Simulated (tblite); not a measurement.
Geometry relaxation of CH₆OSi (part 1 of 3)

- system: CH₆OSi (2171-96-2)
- method: GFN2-xTB geometry optimisation, gas phase (tblite 0.8.0)

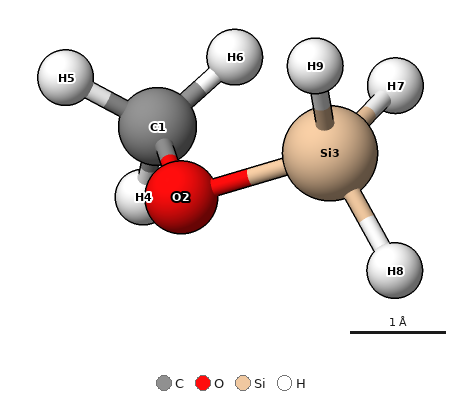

*The input geometry (ball-and-stick view, seen at a tilt; atoms are numbered from 1 in the order of the input).*

## Input file
```
{"job": {"kind": "relax", "xc": "GFN2-xTB", "basis": "xTB"}, "charge": 0, "multiplicity": 1}
C      1.258600    -0.173600     0.072000
O      0.291700     0.369000    -0.843200
Si    -1.210500     0.171700    -0.063100
H      1.726200    -0.988000    -0.459200
H      2.014400     0.628500     0.202900
H      0.768000    -0.415400     1.031700
H     -1.097300    -0.724900     1.071400
H     -2.122800    -0.334800    -1.081600
H     -1.601100     1.479400     0.445900
```

The first line tells a small driver script what to run in tblite; the rest is the geometry in Å.

Launch command:
```bash
OMP_NUM_THREADS=1 python <driver script> task.json out
```

## Log
```
step      E/eV     max force
  0    -299.73831    2.812
  1    -299.91920    1.601
  2    -300.02618    1.229
  3    -300.07546    0.948
  4    -300.15500    0.724
  5    -300.18384    0.616
  6    -300.21281    0.495
  7    -300.23807    0.452
  8    -300.26259    0.441
  9    -300.28111    0.401
 10    -300.29781    0.350
 11    -300.31149    0.411
 12    -300.32441    0.325
 13    -300.33454    0.300
 14    -300.34138    0.332
 15    -300.34685    0.242
 16    -300.35004    0.131
 17    -300.35154    0.121
 18    -300.35259    0.109
 19    -300.35416    0.152
 20    -300.35641    0.176
 21    -300.35875    0.143
 22    -300.36063    0.147
 23    -300.36190    0.127
 24    -300.36296    0.102
 25    -300.36424    0.094
 26    -300.36561    0.111
 27    -300.36701    0.136
 28    -300.36863    0.145
 29    -300.37086    0.156
 30    -300.37407    0.203
 31    -300.37794    0.190
 32    -300.38190    0.187
 33    -300.38552    0.168
 34    -300.38832    0.197
 35    -300.39037    0.177
 36    -300.39344    0.106
 37    -300.39573    0.084
 38    -300.39653    0.073
 39    -300.39721    0.058
 40    -300.39774    0.052
 41    -300.39813    0.059
 42    -300.39829    0.042
 43    -300.39837    0.027
 44    -300.39844    0.022
 45    -300.39853    0.027
 46    -300.39861    0.029
 47    -300.39868    0.023
 48    -300.39874    0.025
 49    -300.39881    0.027
 50    -300.39889    0.026
 51    -300.39899    0.023
 52    -300.39909    0.027
 53    -300.39918    0.037
 54    -300.39931    0.045
 55    -300.39953    0.049
 56    -300.39983    0.051
 57    -300.40016    0.049
 58    -300.40047    0.052
 59    -300.40080    0.062
 60    -300.40127    0.066
 61    -300.40205    0.096
 62    -300.40315    0.117
 63    -300.40430    0.114
 64    -300.40510    0.068
 65    -300.40526    0.124
 66    -300.40572    0.083
 67    -300.40614    0.048
 68    -300.40656    0.053
 69    -300.40674    0.025
 70    -300.40691    0.020
 71    -300.40697    0.021
 72    -300.40699    0.012
 73    -300.40700    0.009
```

## Trajectory as extended XYZ (Å, eV, eV/Å), 74 frames, from step=0 to step=73
```
9
Properties=species:S:1:pos:R:3:forces:R:3 step=0 energy=-299.73831
C     1.2586   -0.1736    0.0720    0.4480   1.4890  -0.6760
O     0.2917    0.3690   -0.8432   -1.4940  -1.0560   2.1360
Si   -1.2105    0.1717   -0.0631    0.1690   0.8740  -1.6450
H     1.7262   -0.9880   -0.4592    0.1280  -0.5040   0.3240
H     2.0144    0.6285    0.2029   -0.2350  -0.4550   0.2080
H     0.7680   -0.4154    1.0317    1.2130  -0.1620  -0.5470
H    -1.0973   -0.7249    1.0714   -0.2710  -0.2940   0.1090
H    -2.1228   -0.3348   -1.0816    0.0790   0.0110   0.0460
H    -1.6011    1.4794    0.4459   -0.0360   0.0980   0.0440
9
Properties=species:S:1:pos:R:3:forces:R:3 step=1 energy=-299.91920
C     1.2650   -0.1523    0.0623    0.1300   0.2350  -0.3630
O     0.2703    0.3539   -0.8127   -0.8050  -0.6350   1.2300
Si   -1.2081    0.1842   -0.0866   -0.2930   0.4280  -0.5400
H     1.7280   -0.9952   -0.4545    0.0260  -0.1320   0.3630
H     2.0110    0.6220    0.2059    0.1680   0.1120   0.1380
H     0.7853   -0.4177    1.0239    1.1570  -0.1160  -0.4630
H    -1.1012   -0.7291    1.0730   -0.2840   0.0120  -0.2460
H    -2.1217   -0.3347   -1.0809   -0.0370  -0.0360  -0.1410
H    -1.6016    1.4808    0.4465   -0.0610   0.1320   0.0220
9
Properties=species:S:1:pos:R:3:forces:R:3 step=2 energy=-300.02618
C     1.2704   -0.1396    0.0495    0.1740  -0.3310   0.0210
O     0.2418    0.3319   -0.7697    0.2800  -0.1560   0.0080
Si   -1.2155    0.1997   -0.1084   -1.0690  -0.0080   0.6070
H     1.7293   -1.0009   -0.4431    0.0630   0.0030   0.1630
H     2.0147    0.6233    0.2106    0.2670   0.3390  -0.0340
H     0.8224   -0.4216    1.0088    0.8580  -0.1810  -0.0340
H    -1.1102   -0.7300    1.0666   -0.2930   0.1970  -0.4150
H    -2.1224   -0.3356   -1.0847   -0.1630  -0.0760  -0.3280
H    -1.6034    1.4849    0.4473   -0.1170   0.2140   0.0110
9
Properties=species:S:1:pos:R:3:forces:R:3 step=3 energy=-300.07546
C     1.2762   -0.1374    0.0446    0.2520  -0.3480   0.1340
O     0.2351    0.3207   -0.7526    0.1100  -0.0090  -0.2120
Si   -1.2351    0.2060   -0.1084   -0.6910  -0.1360   0.6350
H     1.7311   -1.0039   -0.4366    0.1400  -0.0080   0.0280
H     2.0194    0.6278    0.2117    0.2290   0.3140  -0.1240
H     0.8497   -0.4261    1.0030    0.6450  -0.2210   0.2330
H    -1.1182   -0.7278    1.0584   -0.3030   0.1810  -0.3470
H    -2.1251   -0.3371   -1.0910   -0.2140  -0.0800  -0.3800
H    -1.6060    1.4898    0.4479   -0.1680   0.3060   0.0330
9
Properties=species:S:1:pos:R:3:forces:R:3 step=4 energy=-300.15500
C     1.2961   -0.1372    0.0380    0.0730  -0.1470   0.2030
O     0.2163    0.2976   -0.7208   -0.0700   0.0940  -0.2430
Si   -1.2823    0.2157   -0.0984    0.0990  -0.2320   0.2570
H     1.7397   -1.0116   -0.4245    0.2930  -0.0290  -0.2690
H     2.0327    0.6425    0.2102    0.0820   0.1680  -0.3180
H     0.9190   -0.4415    0.9998    0.2430  -0.2370   0.6390
H    -1.1422   -0.7204    1.0355   -0.3230   0.0080  -0.0250
H    -2.1361   -0.3420   -1.1133   -0.1620   0.0200  -0.2780
H    -1.6160    1.5088    0.4502   -0.2350   0.3550   0.0350
9
Properties=species:S:1:pos:R:3:forces:R:3 step=5 energy=-300.18384
C     1.3055   -0.1385    0.0380   -0.0340  -0.0850   0.2100
O     0.2070    0.2880   -0.7092   -0.0160   0.0440  -0.0870
Si   -1.3018    0.2168   -0.0909    0.2780  -0.0910  -0.0330
H     1.7485   -1.0157   -0.4236    0.2750   0.0580  -0.3140
H     2.0397    0.6516    0.2041   -0.0360   0.0430  -0.3750
H     0.9545   -0.4523    1.0088    0.1370  -0.1650   0.5770
H    -1.1585   -0.7173    1.0253   -0.3180  -0.1260   0.1790
H    -2.1433   -0.3435   -1.1274   -0.0690   0.1080  -0.1350
H    -1.6245    1.5229    0.4517   -0.2160   0.2130  -0.0220
9
Properties=species:S:1:pos:R:3:forces:R:3 step=6 energy=-300.21281
C     1.3136   -0.1423    0.0422   -0.0600  -0.0580   0.1800
O     0.1992    0.2786   -0.6982    0.0820  -0.0560   0.1440
Si   -1.3178    0.2171   -0.0846    0.3240   0.0980  -0.2650
H     1.7627   -1.0178   -0.4288    0.1740   0.1980  -0.2580
H     2.0459    0.6616    0.1901   -0.1720  -0.1070  -0.3660
H     0.9941   -0.4662    1.0285    0.0730  -0.0400   0.3150
H    -1.1818   -0.7173    1.0192   -0.3030  -0.2190   0.3240
H    -2.1516   -0.3424   -1.1439    0.0460   0.2020   0.0340
H    -1.6372    1.5406    0.4524   -0.1630  -0.0180  -0.1080
9
Properties=species:S:1:pos:R:3:forces:R:3 step=7 energy=-300.23807
C     1.3191   -0.1480    0.0500   -0.0100  -0.0340   0.1020
O     0.1958    0.2700   -0.6874    0.1550  -0.1440   0.3100
Si   -1.3257    0.2188   -0.0828    0.2560   0.1550  -0.2690
H     1.7782   -1.0149   -0.4385    0.0570   0.2730  -0.1480
H     2.0479    0.6683    0.1706   -0.2400  -0.1960  -0.2790
H     1.0290   -0.4787    1.0517    0.0400   0.0680   0.0170
H    -1.2079   -0.7213    1.0201   -0.2910  -0.1770   0.2970
H    -2.1577   -0.3372   -1.1573    0.1330   0.2610   0.1470
H    -1.6515    1.5551    0.4505   -0.1010  -0.2070  -0.1770
9
Properties=species:S:1:pos:R:3:forces:R:3 step=8 energy=-300.26259
C     1.3248   -0.1556    0.0603    0.0710  -0.0140  -0.0050
O     0.1961    0.2594   -0.6720    0.1660  -0.1920   0.3610
Si   -1.3282    0.2219   -0.0841    0.1060   0.0830  -0.0870
H     1.7952   -1.0063   -0.4518   -0.0450   0.2490  -0.0200
H     2.0453    0.6716    0.1449   -0.2090  -0.1870  -0.1230
H     1.0641   -0.4900    1.0765    0.0200   0.1440  -0.2530
H    -1.2405   -0.7282    1.0264   -0.2730  -0.0360   0.1480
H    -2.1615   -0.3267   -1.1683    0.1960   0.2850   0.2010
H    -1.6682    1.5659    0.4450   -0.0330  -0.3320  -0.2200
9
Properties=species:S:1:pos:R:3:forces:R:3 step=9 energy=-300.28111
C     1.3306   -0.1617    0.0681    0.1000  -0.0110  -0.0710
O     0.1986    0.2484   -0.6550    0.0970  -0.1720   0.2640
Si   -1.3271    0.2246   -0.0856   -0.0280  -0.0390   0.1270
H     1.8073   -0.9957   -0.4625   -0.0680   0.1270   0.0390
H     2.0399    0.6710    0.1234   -0.0810  -0.0700   0.0150
H     1.0901   -0.4960    1.0912    0.0130   0.1510  -0.3450
H    -1.2701   -0.7334    1.0334   -0.2480   0.0860   0.0130
H    -2.1608   -0.3135   -1.1732    0.2050   0.2650   0.1730
H    -1.6814    1.5683    0.4370    0.0100  -0.3370  -0.2170
9
Properties=species:S:1:pos:R:3:forces:R:3 step=10 energy=-300.29781
C     1.3382   -0.1668    0.0733    0.0830  -0.0020  -0.1000
O     0.2008    0.2347   -0.6337   -0.0250  -0.1060   0.0750
Si   -1.3268    0.2261   -0.0845   -0.0930  -0.1660   0.2940
H     1.8174   -0.9847   -0.4711   -0.0310  -0.0470   0.0320
H     2.0342    0.6699    0.1048    0.0860   0.0980   0.1170
H     1.1151   -0.4990    1.0979    0.0060   0.1060  -0.2810
H    -1.3021   -0.7361    1.0394   -0.2200   0.1490  -0.0540
H    -2.1564   -0.2966   -1.1748    0.1690   0.2080   0.0860
H    -1.6932    1.5646    0.4256    0.0250  -0.2410  -0.1690
9
Properties=species:S:1:pos:R:3:forces:R:3 step=11 energy=-300.31149
C     1.3475   -0.1704    0.0753    0.0550   0.0370  -0.1130
O     0.1996    0.2191   -0.6114   -0.1160  -0.0390  -0.0970
Si   -1.3302    0.2252   -0.0786   -0.0630  -0.2420   0.3260
H     1.8265   -0.9772   -0.4776    0.0190  -0.1740  -0.0120
H     2.0318    0.6717    0.0907    0.1820   0.1990   0.1570
H     1.1414   -0.5007    1.0988   -0.0060   0.0480  -0.1370
H    -1.3355   -0.7358    1.0429   -0.2000   0.1260  -0.0180
H    -2.1502   -0.2784   -1.1762    0.1120   0.1390  -0.0130
H    -1.7038    1.5584    0.4130    0.0170  -0.0940  -0.0940
9
Properties=species:S:1:pos:R:3:forces:R:3 step=12 energy=-300.32441
C     1.3596   -0.1728    0.0752    0.0310   0.0880  -0.1180
O     0.1945    0.1999   -0.5867   -0.1220  -0.0010  -0.2020
Si   -1.3375    0.2210   -0.0671    0.0060  -0.2370   0.2230
H     1.8380   -0.9730   -0.4848    0.0410  -0.2090  -0.0450
H     2.0334    0.6783    0.0775    0.1810   0.1990   0.1540
H     1.1753   -0.5034    1.0987   -0.0170   0.0100  -0.0140
H    -1.3776   -0.7337    1.0460   -0.1830   0.0280   0.1020
H    -2.1425   -0.2567   -1.1800    0.0580   0.0660  -0.0950
H    -1.7161    1.5525    0.3981    0.0050   0.0560  -0.0060
9
Properties=species:S:1:pos:R:3:forces:R:3 step=13 energy=-300.33454
C     1.3722   -0.1736    0.0731    0.0150   0.0970  -0.1000
O     0.1878    0.1805   -0.5654   -0.0480  -0.0010  -0.2110
Si   -1.3452    0.2134   -0.0531    0.0490  -0.1340   0.0470
H     1.8505   -0.9723   -0.4927    0.0210  -0.1420  -0.0350
H     2.0378    0.6881    0.0665    0.1040   0.1180   0.1230
H     1.2101   -0.5065    1.0993   -0.0190   0.0130   0.0100
H    -1.4227   -0.7321    1.0515   -0.1670  -0.0870   0.2340
H    -2.1346   -0.2347   -1.1863    0.0320   0.0080  -0.1270
H    -1.7286    1.5491    0.3840    0.0120   0.1280   0.0600
9
Properties=species:S:1:pos:R:3:forces:R:3 step=14 energy=-300.34138
C     1.3814   -0.1726    0.0696    0.0110   0.0640  -0.0730
O     0.1835    0.1665   -0.5544    0.0200  -0.0160  -0.1680
Si   -1.3491    0.2051   -0.0417    0.0410  -0.0180  -0.0680
H     1.8593   -0.9736   -0.4992   -0.0040  -0.0380  -0.0010
H     2.0423    0.6969    0.0610    0.0240   0.0300   0.0790
H     1.2332   -0.5075    1.0986   -0.0160   0.0260  -0.0130
H    -1.4591   -0.7327    1.0610   -0.1410  -0.1310   0.2710
H    -2.1272   -0.2176   -1.1923    0.0280  -0.0340  -0.1230
H    -1.7371    1.5474    0.3742    0.0370   0.1160   0.0950
9
Properties=species:S:1:pos:R:3:forces:R:3 step=15 energy=-300.34685
C     1.3871   -0.1703    0.0647    0.0030   0.0160  -0.0340
O     0.1820    0.1578   -0.5535    0.0400  -0.0280  -0.1030
Si   -1.3490    0.1970   -0.0336    0.0070   0.0580  -0.0980
H     1.8637   -0.9758   -0.5035   -0.0090   0.0560   0.0280
H     2.0461    0.7036    0.0614   -0.0350  -0.0360   0.0220
H     1.2431   -0.5055    1.0951   -0.0100   0.0260  -0.0250
H    -1.4858   -0.7352    1.0745   -0.0960  -0.0920   0.2020
H    -2.1197   -0.2057   -1.1973    0.0320  -0.0630  -0.1000
H    -1.7404    1.5461    0.3689    0.0680   0.0630   0.1090
9
Properties=species:S:1:pos:R:3:forces:R:3 step=16 energy=-300.35004
C     1.3874   -0.1679    0.0606   -0.0120  -0.0120   0.0010
O     0.1832    0.1572   -0.5620    0.0070  -0.0340  -0.0410
Si   -1.3462    0.1928   -0.0316   -0.0170   0.0660  -0.0610
H     1.8627   -0.9775   -0.5037    0.0120   0.0900   0.0310
H     2.0477    0.7056    0.0665   -0.0530  -0.0520  -0.0250
H     1.2378   -0.5019    1.0907   -0.0070   0.0150  -0.0200
H    -1.4931   -0.7379    1.0856   -0.0550  -0.0130   0.0840
H    -2.1152   -0.2041   -1.1999    0.0400  -0.0660  -0.0690
H    -1.7372    1.5457    0.3706    0.0850   0.0070   0.1000
9
Properties=species:S:1:pos:R:3:forces:R:3 step=17 energy=-300.35154
C     1.3851   -0.1667    0.0589   -0.0310  -0.0110   0.0150
O     0.1844    0.1598   -0.5708   -0.0200  -0.0410   0.0020
Si   -1.3441    0.1926   -0.0333   -0.0240   0.0330  -0.0160
H     1.8604   -0.9774   -0.5019    0.0320   0.0740   0.0170
H     2.0474    0.7044    0.0709   -0.0460  -0.0340  -0.0420
H     1.2290   -0.4995    1.0881   -0.0100   0.0060  -0.0140
H    -1.4897   -0.7392    1.0908   -0.0350   0.0470  -0.0030
H    -2.1136   -0.2084   -1.2014    0.0480  -0.0510  -0.0400
H    -1.7319    1.5463    0.3757    0.0860  -0.0240   0.0810
9
Properties=species:S:1:pos:R:3:forces:R:3 step=18 energy=-300.35259
C     1.3831   -0.1662    0.0583   -0.0410  -0.0040   0.0130
O     0.1845    0.1605   -0.5759   -0.0330  -0.0470   0.0260
Si   -1.3436    0.1935   -0.0351   -0.0240  -0.0060   0.0130
H     1.8599   -0.9759   -0.5004    0.0420   0.0440   0.0010
H     2.0462    0.7031    0.0723   -0.0360  -0.0050  -0.0430
H     1.2242   -0.4984    1.0869   -0.0170   0.0010  -0.0060
H    -1.4879   -0.7391    1.0936   -0.0260   0.0830  -0.0550
H    -2.1122   -0.2125   -1.2035    0.0550  -0.0320  -0.0140
H    -1.7271    1.5469    0.3807    0.0800  -0.0340   0.0660
9
Properties=species:S:1:pos:R:3:forces:R:3 step=19 energy=-300.35416
C     1.3810   -0.1658    0.0577   -0.0410   0.0030   0.0060
O     0.1831    0.1577   -0.5792   -0.0400  -0.0530   0.0420
Si   -1.3447    0.1944   -0.0364   -0.0170  -0.0540   0.0370
H     1.8621   -0.9724   -0.4994    0.0450  -0.0020  -0.0210
H     2.0440    0.7022    0.0713   -0.0280   0.0420  -0.0360
H     1.2227   -0.4976    1.0859   -0.0280  -0.0040   0.0100
H    -1.4924   -0.7373    1.0971   -0.0180   0.1100  -0.1040
H    -2.1083   -0.2165   -1.2081    0.0590  -0.0080   0.0180
H    -1.7204    1.5472    0.3879    0.0690  -0.0340   0.0470
9
Properties=species:S:1:pos:R:3:forces:R:3 step=20 energy=-300.35641
C     1.3796   -0.1655    0.0568   -0.0210   0.0040  -0.0030
O     0.1793    0.1481   -0.5787   -0.0370  -0.0580   0.0420
Si   -1.3483    0.1942   -0.0362   -0.0020  -0.0900   0.0470
H     1.8686   -0.9661   -0.4997    0.0350  -0.0550  -0.0440
H     2.0403    0.7030    0.0663   -0.0290   0.1000  -0.0210
H     1.2272   -0.4971    1.0849   -0.0410  -0.0090   0.0340
H    -1.5085   -0.7327    1.1020   -0.0080   0.1140  -0.1340
H    -2.0999   -0.2189   -1.2163    0.0520   0.0180   0.0520
H    -1.7113    1.5469    0.3977    0.0500  -0.0230   0.0270
9
Properties=species:S:1:pos:R:3:forces:R:3 step=21 energy=-300.35875
C     1.3799   -0.1654    0.0557    0.0160  -0.0020  -0.0070
O     0.1737    0.1330   -0.5736   -0.0150  -0.0630   0.0210
Si   -1.3534    0.1921   -0.0338    0.0200  -0.0810   0.0340
H     1.8785   -0.9592   -0.5020    0.0100  -0.0850  -0.0510
H     2.0353    0.7068    0.0581   -0.0480   0.1350  -0.0030
H     1.2373   -0.4973    1.0845   -0.0440  -0.0100   0.0480
H    -1.5340   -0.7256    1.1064   -0.0010   0.0770  -0.1210
H    -2.0882   -0.2180   -1.2255    0.0300   0.0310   0.0680
H    -1.7019    1.5456    0.4071    0.0320  -0.0030   0.0110
9
Properties=species:S:1:pos:R:3:forces:R:3 step=22 energy=-300.36063
C     1.3817   -0.1657    0.0546    0.0460  -0.0060  -0.0040
O     0.1687    0.1175   -0.5667    0.0160  -0.0670  -0.0100
Si   -1.3577    0.1888   -0.0305    0.0390  -0.0280   0.0040
H     1.8877   -0.9544   -0.5054   -0.0170  -0.0780  -0.0350
H     2.0302    0.7128    0.0500   -0.0750   0.1260   0.0110
H     1.2477   -0.4976    1.0849   -0.0290  -0.0050   0.0410
H    -1.5590   -0.7185    1.1085   -0.0010   0.0130  -0.0680
H    -2.0773   -0.2143   -1.2319   -0.0010   0.0280   0.0570
H    -1.6948    1.5436    0.4134    0.0210   0.0170   0.0050
9
Properties=species:S:1:pos:R:3:forces:R:3 step=23 energy=-300.36190
C     1.3841   -0.1662    0.0540    0.0510  -0.0070   0.0020
O     0.1661    0.1055   -0.5617    0.0360  -0.0690  -0.0350
Si   -1.3594    0.1859   -0.0278    0.0480   0.0320  -0.0200
H     1.8934   -0.9525   -0.5088   -0.0280  -0.0480  -0.0060
H     2.0251    0.7192    0.0446   -0.0910   0.0870   0.0190
H     1.2543   -0.4977    1.0857   -0.0040   0.0020   0.0190
H    -1.5765   -0.7138    1.1088   -0.0020  -0.0430  -0.0130
H    -2.0698   -0.2102   -1.2346   -0.0280   0.0180   0.0310
H    -1.6902    1.5418    0.4167    0.0180   0.0290   0.0030
```

Time and hardware: the GFN2-xTB geometry optimisation behind this (9 atoms in its input) took 0.24 s on one thread of AMD EPYC 7B13. The host was shared with other jobs.
